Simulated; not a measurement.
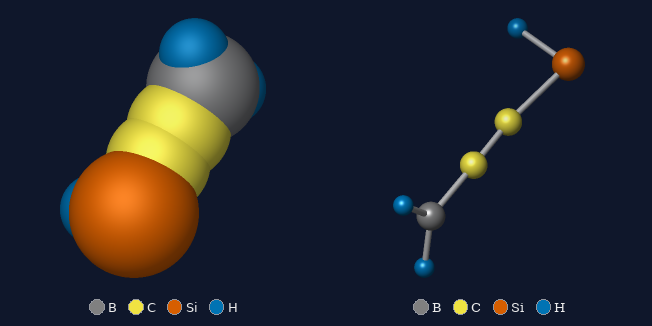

Both panels show the same species.

The geometry was computed by an optimisation with PBE0-D4/def2-TZVP. No frequency run is at hand to confirm it as a minimum.

What is the molecular formula?

Answer. C₂H₃BSi, 7 atoms: 2 carbon, 3 hydrogen, 1 boron and 1 silicon.

How many bonds of each kind are drawn?

Answer. 2 B–H, 1 C–C, 1 Si–H, 1 C–B, 1 C–Si. Sticks follow a distance rule.

The parts below concern this one geometry. Atoms keep their numbers from picture to picture.

Shape

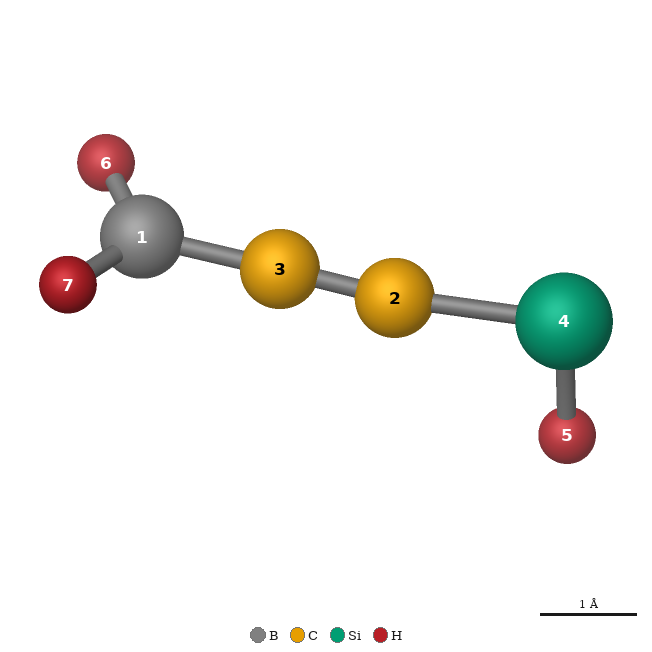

No frequency run is at hand to confirm it as a minimum.

Which atoms are bonded, and how long are the bonds?

```json
{"bond": "B1–C3", "length (Å)": "1.478"}
{"bond": "B1–H6", "length (Å)": "1.194"}
{"bond": "B1–H7", "length (Å)": "1.194"}
{"bond": "C2–C3", "length (Å)": "1.236"}
{"bond": "C2–Si4", "length (Å)": "1.799"}
{"bond": "Si4–H5", "length (Å)": "1.522"}
```

Electronic properties

No frequency run is at hand to confirm it as a minimum. Method: RKS PBE0-D4/def2-TZVPP.

Computed properties:

- HOMO energy (Kohn–Sham orbital): −7.10 eV
- LUMO energy (Kohn–Sham orbital): −3.17 eV
- HOMO–LUMO gap: 3.93 eV
- dispersion correction: −10.9 kJ/mol

Dipole moment

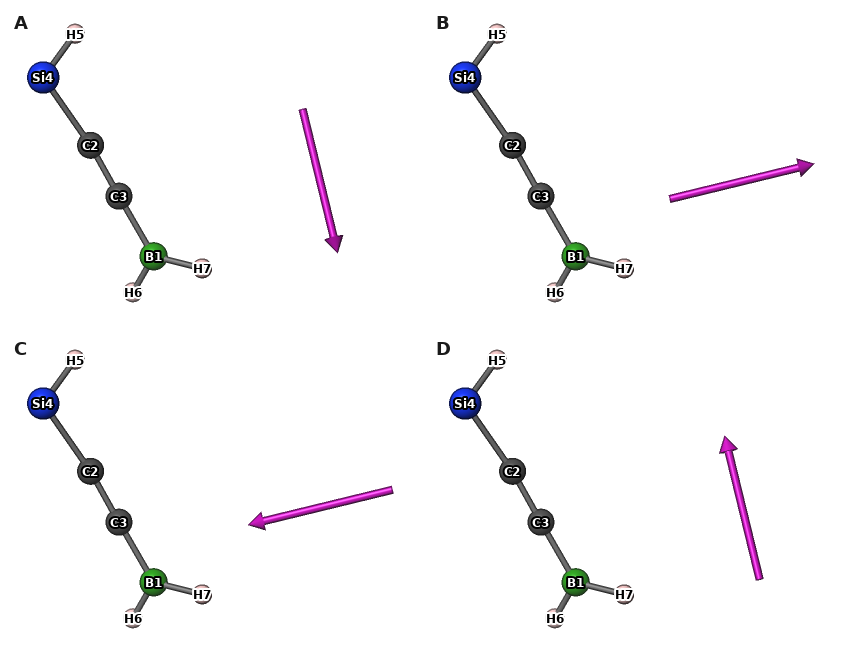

The same molecule four times, each with an arrow. No frequency run is at hand to confirm it as a minimum. Properties computed with RKS PBE0-D4/def2-TZVP.

Which arrow points along the dipole moment, from the negative to the positive end?

Answer. D. The dipole moment is 0.46 D; it points from the side of H6, H7 to the side of H5 (the outermost atoms at the two ends).

Charges

The questions are on Mulliken charges. No frequency run is at hand to confirm it as a minimum. Properties computed with RKS PBE0-D4/def2-TZVP.

Give the Mulliken charges atom by atom.

```tsv
atom	value (e)
B1	−0.09
C2	−0.10
C3	−0.04
Si4	0.15
H5	0.00
H6	0.04
H7	0.04
```

Mulliken values depend strongly on the basis set and can even reverse the polarity of a bond.

Wall times with 7 atoms in the input: PBE0-D4/def2-TZVPP, 2.5 s; PBE0-D4/def2-TZVP, 20 s. They ran on 2 threads of Arm Neoverse V1. Launch command: `dft run in.yaml --threads 2 --pin off --events-out ev --progress --plain --max-ram 4352MiB`. The times give a sense of scale, and aren't a controlled comparison. The hosts were shared, so the times are rough. The program was a development build.
